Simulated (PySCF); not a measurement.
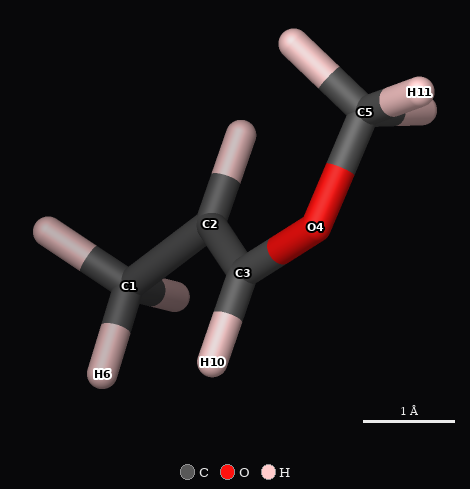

The structure (stick view, seen at a tilt; atoms are numbered from 1 in the order of the input). Bond lengths as drawn: C–C 1.33 to 1.49 Å, C–H 1.08 to 1.09 Å and C–O 1.36 to 1.41 Å.

## NMR shielding calculation of C₄H₈O

C₄H₈O, computed with GIAO HF/6-31G NMR shielding, non-relativistic, gas phase (PySCF 2.14.0).

The geometry comes from this level: GFN2-xTB. It belongs to a series of runs on one base structure; here: HF/6-31G; guess vsap. Figures and captions count atoms from 1; the log counts them from 0 in places.

The input:
```
{"job": {"kind": "nmr", "xc": "HF", "basis": "6-31G", "pop": true, "scf": {"guess": "vsap"}}, "charge": 0, "multiplicity": 1}
C      2.130738    -0.019665     0.308839
C      0.645734     0.105793     0.198875
C     -0.079908    -0.631551    -0.629149
O     -1.425512    -0.618362    -0.825007
C     -2.183394     0.285577    -0.059620
H      2.506888    -0.779425    -0.371236
H      2.415778    -0.288313     1.326111
H      2.611345     0.929882     0.073158
H      0.191304     0.843555     0.843337
H      0.371754    -1.371272    -1.276817
H     -3.219533     0.142114    -0.361547
H     -2.083601     0.081275     1.011497
H     -1.885980     1.320879    -0.256169
```

The first line tells a small driver script what to run in PySCF; the rest is the geometry in Å.

Hardware: 1 CPU thread, shared host.

Command:
```bash
OMP_NUM_THREADS=1 python <driver script> task.json out
```

Output:
```
final grid: 99016 points
cycle   1  E = -230.6886636127  dE = -9.722e-01  |g| = 8.276e-01  |ddm| = 2.775e+00
cycle   2  E = -230.8257929991  dE = -1.371e-01  |g| = 3.512e-01  |ddm| = 1.224e+00
cycle   3  E = -230.8524864716  dE = -2.669e-02  |g| = 4.380e-02  |ddm| = 2.815e-01
cycle   4  E = -230.8529319737  dE = -4.455e-04  |g| = 1.262e-02  |ddm| = 5.225e-02
cycle   5  E = -230.8529859227  dE = -5.395e-05  |g| = 2.806e-03  |ddm| = 2.538e-02
cycle   6  E = -230.8529886010  dE = -2.678e-06  |g| = 8.511e-04  |ddm| = 4.686e-03
cycle   7  E = -230.8529890601  dE = -4.590e-07  |g| = 2.086e-04  |ddm| = 2.035e-03
cycle   8  E = -230.8529890864  dE = -2.637e-08  |g| = 5.669e-05  |ddm| = 5.343e-04
cycle   9  E = -230.8529890880  dE = -1.602e-09  |g| = 1.389e-05  |ddm| = 1.150e-04
cycle  10  E = -230.8529890881  dE = -1.073e-10  |g| = 3.514e-06  |ddm| = 3.339e-05
converged SCF energy = -230.8529890881

GIAO shielding tensors (ppm)
atom      isotropic    diamagn.    paramagn.     s11        s22        s33       span
  0 C      193.486     243.868     -50.382    184.641    188.049    207.768     23.127
  1 C      108.612     256.724    -148.112     11.207    120.264    194.364    183.157
  2 C       58.128     248.764    -190.636    -51.014     97.712    127.685    178.699
  3 O      277.263     401.931    -124.668    172.200    310.751    348.837    176.637
  4 C      158.435     241.694     -83.259    132.938    143.613    198.753     65.816
  5 H       32.089      29.639       2.451     27.788     30.987     37.492      9.704
  6 H       31.817      29.243       2.574     27.159     29.689     38.602     11.443
  7 H       31.819      29.246       2.573     27.162     29.688     38.605     11.444
  8 H       28.824      32.834      -4.010     25.466     28.584     32.422      6.956
  9 H       26.451      30.769      -4.318     23.220     26.861     29.270      6.050
 10 H       29.311      30.199      -0.888     24.652     27.584     35.695     11.043
 11 H       30.109      29.096       1.013     26.591     28.174     35.562      8.971
 12 H       30.103      29.101       1.002     26.576     28.184     35.549      8.973
```

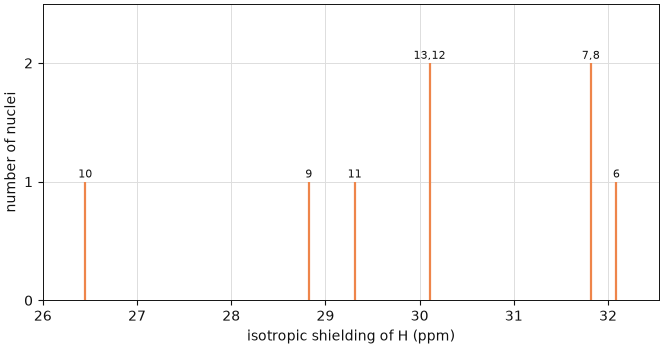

Isotropic shieldings of the hydrogen nuclei in this fixed geometry, labelled by atom number; shielding grows to the right, so chemical shift grows to the left. The least shielded is H10 (26.5 ppm), the most shielded H6 (32.1 ppm).

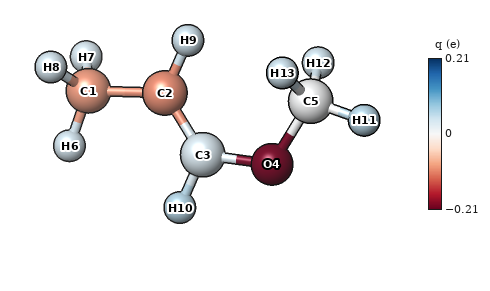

Hirshfeld charges, as the colour of each atom (ball-and-stick view, seen at a tilt; atoms are numbered from 1 in the order of the input). By element: C −0.10 to +0.03, O −0.20 and H +0.04 to +0.06 e.

Results in brief:

| quantity | value |
| --- | --- |
| outcome | converged |
| total energy | −230.852989 hartree |
| HOMO | −8.94 eV |
| LUMO | 5.64 eV |
| dipole moment | 1.62 D |
| isotropic shielding, C | 58.1 to 193.5 ppm |
| isotropic shielding, O | 277.3 ppm |
| isotropic shielding, H | 26.5 to 32.1 ppm |
| wall time | 6.1 s |
| peak memory | 0.61 GiB |

Remarks:

Settings chosen away from the usual ones: HF/6-31G; guess vsap.
